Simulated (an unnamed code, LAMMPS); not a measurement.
# Glassy 44SiO2-26Al2O3-15K2O-15CaO (mol %) (91 atoms): cheaper and dearer calculations compared, part 2 of 3

Aim: see how far forces, energy, pressure and gap of glassy 44SiO2-26Al2O3-15K2O-15CaO (mol %) (91 atoms) move when the settings change, and what each change costs. A setting counts as converged where the r.m.s. difference of forces stays under 1 % of the r.m.s. force.

unnamed code; Kohn-Sham DFT, PBE, PAW (set soft_2), plane waves.

The cell: 12 Si, 14 Al, 8 K, 4 Ca and 53 O. The quench rate of 25 K/ps is orders of magnitude faster than experiment. The network of bonds at the start is that of the classical potential that made the cell. Sampling is at Γ alone, for a cell whose shortest periodic width is 11 Å.

So far. Step 4 (Support functions low): Forces differ from the reference by 0.80 meV/Å r.m.s., 0.10 % of their size, well within a tolerance of 1 %; the energy by -4.4 meV/atom. It took 4.2 min and 12 cycles; the reference's time can't be set against it, since the two runs asked for unlike analyses.

## (5) Norm-conserving potentials (1240 eV)

The potentials are swapped, which tests an error that a higher cutoff doesn't remove. Both sets freeze the same number of core electrons. Besides, the cutoff goes from 420 to 1240 eV.

This step: Kohn-Sham DFT, PBE, norm-conserving pseudopotentials, plane waves (unnamed code).

input.yaml

```yaml
crystal:
  lattice:
    - [10.72837, 0.0, 0.0]
    - [0.0, 10.72837, 0.0]
    - [0.0, 0.0, 10.72837]
  atoms:
    [... the 91 atom lines of step 3 ...]
kpoints:
  mp_grid: { grid: [1, 1, 1] }
hamiltonian:
  xc: pbe
  pseudopotentials: { kind: nc }
scf:
  occupations: { method: fermi_dirac, width: 0.025 }
output:
  forces: true
  stress: true
  populations: intrinsic
  dos:
    method: { smearing: { sigma: 0.1 } }
    de: 0.1
    projected: { site_lists: { Al: [Al], Ca: [Ca], K: [K], O: [O], Si: [Si] } }
  eigenvalues: true
```

Started as:

```console
$ dft run input.yaml --threads 4 --pin off --max-ram 8192MiB --backend cpu --events-out ev --progress --plain --runs-dir out
```

Numbers of over 12 decimals in the logs are rounded to 6 here.

Log:

```text
[...]
Crystal: 91 atoms, lattice volume = 1234.813 Å³
Basis set: ecut = 1240 eV, 122321 PW (Γ), exchange–correlation on 250×250×250 points (8 copies of the dense FFT grid, shifted against one another)
Bands: 351, of which v1, the nominal top of the filled ones, is band 260 counted from 1 (259 counted from 0)
Symmetry: 1 space group operations
[...]
k-points: 1
[...]
SCF iter   1: F=—  HF=-38849.913635 eV  |F-HF|=—  |Δ(HF+E_count)|=         —  Δρ=9.47e-2  dr2=1.30e2  ethr=3.10e-3  ⟨swp⟩=11.0  Hψ=2231  notcnv=0  defer=51
[...]
SCF iter  12: F=—  HF=-38805.690253 eV  |F-HF|=—  |Δ(HF+E_count)|=   1.01e-6  Δρ=4.47e-6  dr2=2.23e-7  ethr=2.32e-10  ⟨swp⟩=2.0  Hψ=512  notcnv=0  defer=87
SCF iter  13: F=-38805.690253 eV  HF=-38805.690253 eV  |F-HF|=2.59e-9  |Δ(HF+E_count)|=   1.42e-7  Δρ=1.93e-6  dr2=4.07e-8  ethr=1.92e-11  ⟨swp⟩=21.0  Hψ=2836  notcnv=0
SCF 1 converged in 13 iterations: F = -38805.690253 eV  dr2 = 4.07e-8
SCF converged after 13 iterations
Free energy (F): -38805.690253 eV
[...]
Internal energy: -38805.690253 eV  (E = F + TS)
E sigma→0 (E₀):  -38805.690253 eV
Fermi energy:    6.331302 eV
[...]
Σ components = -38805.690253   (vs F -38805.690253, Δ=0.00e0)
--- Forces (eV/Å), atoms counted from 1 ---
  atom   1  Si     0.01442687    -1.63073060    -1.13714523
  atom   2  Si     0.59524108    -0.64746672    -0.96062232
  atom   3  Si     0.65351329     0.44791549    -0.04104853
  atom   4  Si     0.79015976     0.39528175    -0.08225242
[...]
atom  91  O      0.67567853    -0.36640178     1.24954396
  max |Σ_I F_I| component: 9.66e-5 eV/Å
--- Stress (GPa, compression-positive) ---
        6.150916      -0.575954       0.951972
       -0.575954       7.427565      -0.756610
        0.951972      -0.756610       8.152120
  P = ⅓ Tr σ = 7.2435 GPa (72.435 kbar)
--- Band table (eV) ---
[...]
--- intrinsic populations: 91 sites ---
  site symbol       q [e]
     0     Si      2.2442
     1     Si      2.2587
     2     Si      2.2428
[...]
90      O      6.9331
  spilling = -0.000000 (of n_electrons = 520.000000)
```

Wall time 3 min (4 threads of Arm Neoverse N1, shared host); peak memory 5.5 GiB; 11 min of CPU time.

Forces differ from the reference by 13 meV/Å r.m.s., 1.7 % of their size; the pressure by -0.044 GPa. It took 3 min and 13 cycles; the reference's time can't be set against it, since the two runs asked for unlike analyses.

## (6) Cutoff 300 eV

A lower cutoff means fewer plane waves; the question is what that does to the forces. It goes from 420 to 300 eV.

This step: Kohn-Sham DFT, PBE, PAW (set soft_2), plane waves (unnamed code).

input.yaml, the sections that differ from step 5:

```yaml
hamiltonian:
  xc: pbe
output:
  forces: true
  stress: true
  populations: true
  dos:
    method: { smearing: { sigma: 0.08 } }
    de: 0.1
    projected: { site_lists: { Al: [Al], Ca: [Ca], K: [K], O: [O], Si: [Si] } }
  eigenvalues: true
basis:
  ecutwfc: "300 eV"
# crystal, kpoints, scf: as in step 5
```

Log:

```text
Warning: basis.ecutwfc = 300 eV is below the records' recommended 420 eV, and the density's cutoff is lower with it unless basis.ecutrho_ratio is high enough to keep the records' density cutoff: compare with a run at a higher cutoff
[...]
Crystal: 91 atoms, lattice volume = 1234.813 Å³
Basis set: ecut = 300 eV, 14531 PW (Γ), exchange–correlation on 128×128×128 points (8 copies of the dense FFT grid, shifted against one another)
Bands: 351, of which v1, the nominal top of the filled ones, is band 260 counted from 1 (259 counted from 0)
Symmetry: 1 space group operations
[...]
k-points: 1
[...]
SCF iter   1: F=—  HF=-64885.219917 eV  |F-HF|=—  |Δ(HF+E_count)|=         —  Δρ=1.69e-2  dr2=8.76e-1  ethr=1.77e-3  ⟨swp⟩=7.0  Hψ=1674  notcnv=0  defer=72
[...]
SCF iter  10: F=-64885.295841 eV  HF=-64885.295841 eV  |F-HF|=1.39e-8  |Δ(HF+E_count)|=   1.88e-8  Δρ=1.09e-6  dr2=1.89e-8  ethr=1.92e-11  ⟨swp⟩=2.0  Hψ=1093  notcnv=0
SCF 1 converged in 10 iterations: F = -64885.295841 eV  dr2 = 1.89e-8
[...]
SCF converged after 10 iterations
Free energy (F): -64885.295841 eV
[...]
Internal energy: -64885.295841 eV  (E = F + TS)
E sigma→0 (E₀):  -64885.295841 eV
Fermi energy:    6.307002 eV
[...]
--- Forces (eV/Å), atoms counted from 1 ---
  atom   1  Si     0.01391055    -1.62546491    -1.16247355
  atom   2  Si     0.60247530    -0.64072813    -0.97634561
  atom   3  Si     0.66223408     0.46225903    -0.05071960
  atom   4  Si     0.81581255     0.40291460    -0.09029447
  atom   5  Si    -0.88886557    -0.66835320    -0.05923317
  atom   6  Si     0.10480416    -1.19645492     0.79688020
  atom   7  Si     1.30373635     0.25298177    -0.33824816
  atom   8  Si     0.41977138    -0.14704135     0.88605843
  atom   9  Si     0.93627800    -0.70745085     0.12127967
  atom  10  Si    -0.57121728    -0.86418682    -0.95615969
  atom  11  Si     0.05069797     1.34288273     1.75618339
  atom  12  Si    -0.35015095     0.26318200    -0.02630529
  atom  13  Al     0.33773574     1.10716924     0.45808621
  atom  14  Al    -0.26854070     1.21372955     0.29573478
[...]
atom  90  O     -0.93350343    -0.09742890    -1.01713564
  atom  91  O      0.69637863    -0.35082890     1.34108029
  max |Σ_I F_I| component: 2.47e-4 eV/Å
--- Stress (GPa, compression-positive) ---
        6.264058      -0.605020       0.984820
       -0.605017       7.650851      -0.718454
        0.984832      -0.718447       8.288274
  P = ⅓ Tr σ = 7.4011 GPa (74.011 kbar)
--- Band table (eV) ---
[...]
--- Löwdin populations: 91 sites ---
  site symbol       q [e]
     0     Si      2.2602
     1     Si      2.2730
     2     Si      2.2599
[...]
90      O      6.8909
  spilling = 0.010183 (of n_electrons = 520.000000)
```

Run time: 72 s. Hardware: 4 threads; peak memory 1.1 GiB.

The program notes that the cutoff lies under the one recommended for these potentials.

Forces differ from the reference by 29 meV/Å r.m.s., 3.7 % of their size, over a tolerance of 1 %; the energy by +271 meV/atom, the pressure by +0.11 GPa and the gap by -0.025 eV. The setting is coarser than the default on purpose.

## (7) Functional r2SCAN (500 eV)

The meta-GGA r2SCAN uses the kinetic energy density as well as the density and its gradient. Besides, the cutoff goes from 420 to 500 eV.

This step: Kohn-Sham DFT, r2SCAN, PAW (set soft_2), plane waves (unnamed code).

input.yaml, the sections that differ from step 6:

```yaml
hamiltonian:
  xc: r2scan
output:
  forces: true
  stress: true
  populations: true
  dos:
    method: { smearing: { sigma: 0.15 } }
    de: 0.1
    projected: { site_lists: { Al: [Al], Ca: [Ca], K: [K], O: [O], Si: [Si] } }
  eigenvalues: true
# crystal, kpoints, scf: as in step 6
# basis: removed
```

Log:

```text
[...]
Crystal: 91 atoms, lattice volume = 1234.813 Å³
Basis set: ecut = 500 eV, 31439 PW (Γ), exchange–correlation on 320×320×320 points (64 copies of the dense FFT grid, shifted against one another)
Bands: 351, of which v1, the nominal top of the filled ones, is band 260 counted from 1 (259 counted from 0)
Symmetry: 1 space group operations
[...]
k-points: 1
[...]
SCF iter   1: F=—  HF=-65122.046257 eV  |F-HF|=—  |Δ(HF+E_count)|=         —  Δρ=7.53e-3  dr2=7.71e-1  dr2_τ=6.21e0  ethr=1.77e-3  ⟨swp⟩=8.0  Hψ=1713  notcnv=0  defer=74
[...]
SCF iter   8: F=—  HF=-65124.722166 eV  |F-HF|=—  |Δ(HF+E_count)|=   1.44e-6  Δρ=6.16e-6  dr2=5.86e-7  dr2_τ=5.45e-8  ethr=9.17e-10  ⟨swp⟩=2.0  Hψ=505  notcnv=0  defer=87
SCF iter   9: F=-65124.722166 eV  HF=-65124.722166 eV  |F-HF|=6.69e-9  |Δ(HF+E_count)|=   3.24e-7  Δρ=2.61e-6  dr2=7.95e-8  dr2_τ=9.07e-9  ethr=1.92e-11  ⟨swp⟩=17.0  Hψ=2415  notcnv=0
SCF 1 converged in 9 iterations: F = -65124.722166 eV  dr2 = 7.95e-8
[...]
SCF converged after 9 iterations
Free energy (F): -65124.722166 eV
[...]
Internal energy: -65124.722166 eV  (E = F + TS)
E sigma→0 (E₀):  -65124.722166 eV
Fermi energy:    6.179001 eV
[...]
Σ components = -65124.722166   (vs F -65124.722166, Δ=0.00e0)
--- Forces (eV/Å), atoms counted from 1 ---
  atom   1  Si     0.06561283    -1.66595202    -1.16435941
  atom   2  Si     0.65601530    -0.73478608    -1.04978795
  atom   3  Si     0.76133252     0.46026479    -0.14040065
  atom   4  Si     0.75554410     0.32508999    -0.11175446
[...]
atom  91  O      0.67961384    -0.26932411     1.19577833
  max |Σ_I F_I| component: 1.90e-4 eV/Å
--- Stress (GPa, compression-positive) ---
        2.024702      -0.528521       0.994345
       -0.528524       3.305891      -0.755762
        0.994358      -0.755770       3.989253
  P = ⅓ Tr σ = 3.1066 GPa (31.066 kbar)
--- Band table (eV) ---
[...]
--- Löwdin populations: 91 sites ---
  site symbol       q [e]
     0     Si      2.2088
     1     Si      2.2214
     2     Si      2.2085
[...]
90      O      6.9076
  spilling = 0.010827 (of n_electrons = 520.000000)
```

Elapsed: 2 min, on 4 threads; peak memory 3.2 GiB; 5.2 min of CPU time.

Forces differ from the reference by 124 meV/Å r.m.s., 16 % of their size; the pressure by -4.2 GPa and the gap by +0.51 eV. It took 2 min and 9 cycles; the reference's time can't be set against it, since the two runs asked for unlike analyses.

## (8) Changed: scf.initial_density.chi_scale = 0.1

Changed here: scf.initial_density.chi_scale = 0.1.

This step: Kohn-Sham DFT, PBE, PAW (set soft_2), plane waves (unnamed code).

input.yaml, the sections that differ from step 7:

```yaml
hamiltonian:
  xc: pbe
scf:
  occupations: { method: fermi_dirac, width: 0.025 }
  initial_density: { chi_scale: 0.1 }
output:
  forces: true
  stress: true
  populations: intrinsic
  dos:
    method: { smearing: { sigma: 0.1 } }
    de: 0.1
    projected: { site_lists: { Al: [Al], Ca: [Ca], K: [K], O: [O], Si: [Si] } }
  eigenvalues: true
# crystal, kpoints: as in step 7
```

Log:

```text
[...]
Crystal: 91 atoms, lattice volume = 1234.813 Å³
Basis set: ecut = 420 eV, 24111 PW (Γ), exchange–correlation on 144×144×144 points (8 copies of the dense FFT grid, shifted against one another)
Bands: 351, of which v1, the nominal top of the filled ones, is band 260 counted from 1 (259 counted from 0)
Symmetry: 1 space group operations
[...]
k-points: 1
[...]
SCF iter   1: F=—  HF=-64987.929410 eV  |F-HF|=—  |Δ(HF+E_count)|=         —  Δρ=1.61e-1  dr2=1.25e3  ethr=3.10e-3  ⟨swp⟩=9.0  Hψ=1880  notcnv=0  defer=54
[...]
SCF iter  13: F=—  HF=-64909.974291 eV  |F-HF|=—  |Δ(HF+E_count)|=   9.16e-7  Δρ=8.12e-6  dr2=6.53e-7  ethr=6.31e-10  ⟨swp⟩=2.0  Hψ=521  notcnv=0  defer=87
SCF iter  14: F=-64909.974291 eV  HF=-64909.974291 eV  |F-HF|=3.39e-9  |Δ(HF+E_count)|=   2.39e-8  Δρ=2.13e-6  dr2=4.88e-8  ethr=1.92e-11  ⟨swp⟩=19.0  Hψ=2740  notcnv=0
SCF 1 converged in 14 iterations: F = -64909.974291 eV  dr2 = 4.88e-8
[...]
SCF converged after 14 iterations
Free energy (F): -64909.974291 eV
[...]
Internal energy: -64909.974291 eV  (E = F + TS)
E sigma→0 (E₀):  -64909.974291 eV
Fermi energy:    6.314716 eV
[...]
Σ components = -64909.974291   (vs F -64909.974291, Δ=0.00e0)
--- Forces (eV/Å), atoms counted from 1 ---
  atom   1  Si     0.02610989    -1.62777953    -1.14337717
  atom   2  Si     0.60371996    -0.65427451    -0.98246450
  atom   3  Si     0.67187463     0.45234692    -0.04851079
  atom   4  Si     0.79120627     0.38111098    -0.08324508
[...]
atom  91  O      0.69177493    -0.38523388     1.24098815
  max |Σ_I F_I| component: 7.25e-5 eV/Å
--- Stress (GPa, compression-positive) ---
        6.202255      -0.578509       0.944689
       -0.578506       7.476327      -0.747259
        0.944701      -0.747252       8.185694
  P = ⅓ Tr σ = 7.2881 GPa (72.881 kbar)
--- Band table (eV) ---
[...]
--- intrinsic populations: 91 sites ---
  site symbol       q [e]
     0     Si      2.2912
     1     Si      2.3052
     2     Si      2.2910
[...]
90      O      6.9504
  spilling = 0.000000 (of n_electrons = 520.000000)
```

The job ended after 47 s (4 threads; peak memory 1.5 GiB; 3 min of CPU time).

Forces differ from the reference by 0.015 meV/Å r.m.s., 0.002 % of their size, well within a tolerance of 1 %.

## (9) What each setting buys

Each row is set against the plane-wave reference (Kohn-Sham DFT, PBE, PAW (set soft_2), plane waves; r.m.s. force component 0.786 eV/Å). Energies are set beside the reference only for runs with its functional, potentials and electron count. The program adds a Pulay correction for the finite basis to its stress, so pressure follows the cutoff otherwise than in a code without one. Times are for 4 threads of Arm Neoverse N1, shared host. The reference's time includes grids, which some other runs skip.

```
                                 run  Δ force, r.m.s. (meV/Å)  share of r.m.s. force (%)  Δ energy (meV/atom)  Δ pressure (GPa)  Δ gap (eV)  cycles     time  host memory (GiB)
                           reference                        -                          -                    -                 -           -       9     65 s                1.5
               support functions low                    0.802                      0.102                -4.39            0.0078           0      12  4.2 min                2.8
norm-conserving potentials (1240 eV)                     13.3                       1.69                    -           -0.0445      0.0029      13    3 min                5.5
                       cutoff 300 eV                     28.8                       3.66                  271             0.113     -0.0248      10     72 s                1.1
          functional r2SCAN (500 eV)                      124                       15.8                    -             -4.18       0.511       9    2 min                3.2
 scf.initial_density.chi_scale = 0.1                    0.015                      0.002                    0                 0           0      14     47 s                1.5
```

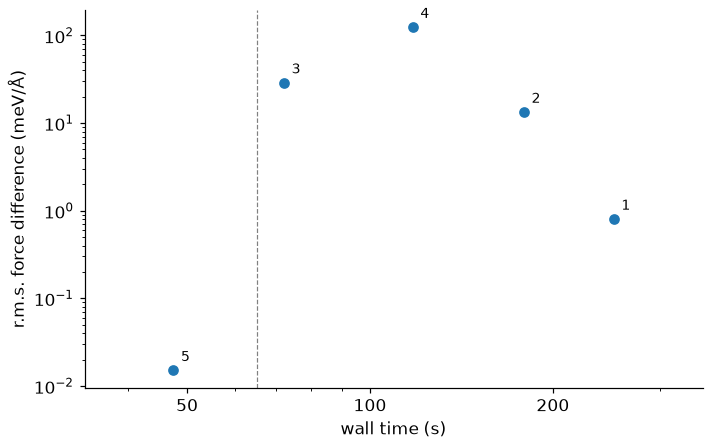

Force difference from the reference against wall time; the dashed line marks the reference's time. Points: 1 support functions low; 2 norm-conserving potentials (1240 eV); 3 cutoff 300 eV; 4 functional r2SCAN (500 eV); 5 scf.initial_density.chi_scale = 0.1.

## (10) The reference in detail

With the settings judged, the reference run is read for its physics.

Length of the force by element:

```
element  coordination  atoms  mean length of the force (eV/Å)  spread  least   most
     Al           all     14                             1.08   0.334  0.225   1.53
     Ca           all      4                            0.814   0.211  0.508   1.10
      K           all      8                            0.410   0.167  0.120  0.611
      O           all     53                             1.42   0.573  0.370   3.29
     Si           all     12                             1.26   0.466  0.441   2.21
```

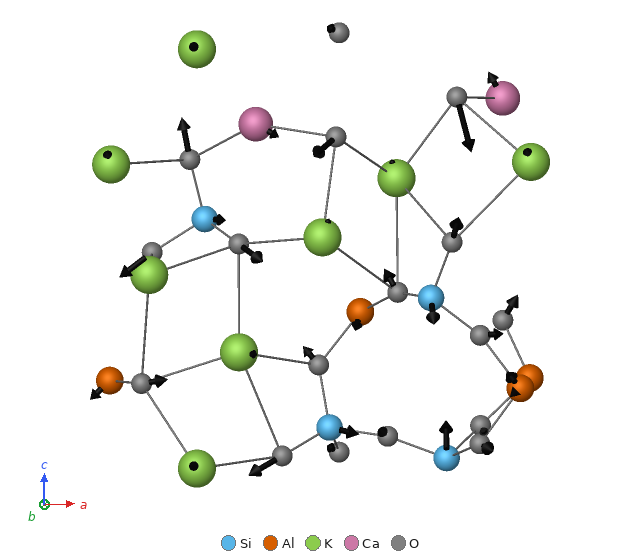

Forces as arrows; the longest in the cell is 3.29 eV/Å. Drawn is a slice 4 Å thick, seen along the normal of the ac plane. Bonds to atoms that aren't drawn are left out.

Intrinsic-atomic-orbital charges by element:

```
element  coordination  atoms  mean charge (e)  spread  least    most
     Al           all     14             1.31  0.0404   1.24    1.40
     Ca           all      4             1.80  0.0199   1.77    1.82
      K           all      8            0.879  0.0137  0.861   0.899
      O           all     53           -0.993  0.0836  -1.22  -0.889
     Si           all     12             1.67  0.0447   1.55    1.71
```

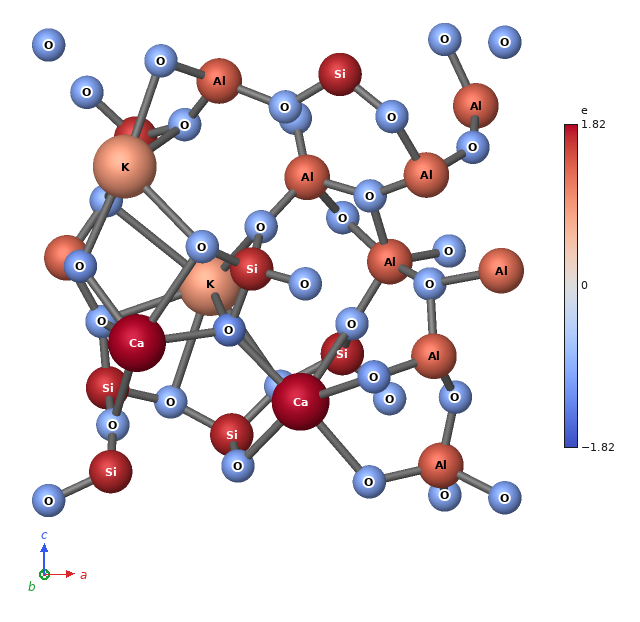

Atoms coloured by intrinsic-atomic-orbital charge. Drawn is a slice 5 Å thick, seen along the normal of the ac plane. Bonds to atoms that aren't drawn are left out.

States in the cell by windows of 1 eV, zero at the Fermi level; the larger projections on atomic orbitals stand beside the total:

```
from (eV)  to (eV)  total   O p
      -10       -9    9.7   6.8
       -9       -8   15.1  11.3
       -8       -7   23.7  18.3
       -7       -6   29.7  23.6
       -6       -5   50.2  42.0
       -5       -4   55.8  50.0
       -4       -3   66.3  62.0
       -3       -2   50.2  47.9
       -2       -1   11.2  10.8
       -1        1    0.0   0.0
        1        2    2.0   0.1
        2        3    2.9   0.2
        3        4   18.0   0.9
        4        5   35.7   1.6
```

The curve was stored every 0.10 eV, coarse against its broadening of 0.08 eV, so these counts are rough.

Between -26 and -10 eV lie 184 more states.

The stored curve holds about 496 of the 520 electrons; the rest, give or take the few that broadening carries across the Fermi level, lie in deeper levels below its range.

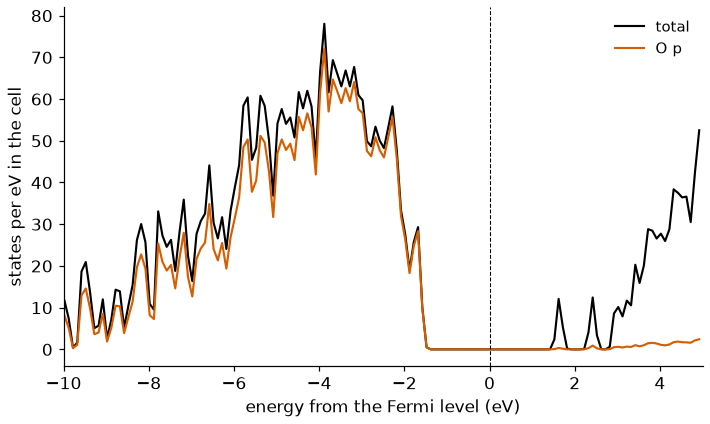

Total and projected density of states, with the broadening of the input.

(Continued in part 3 of 3.)

[Logs are printed without paths, hosts, clocks, repeated set-up lines and the standing remarks that a program may print on its own settings, such as how far it seeks lower states.]

[Hosts, paths, dates, database ids (printed as entryN), source tags and the programs' standing remarks are cut or masked in the printed files.]
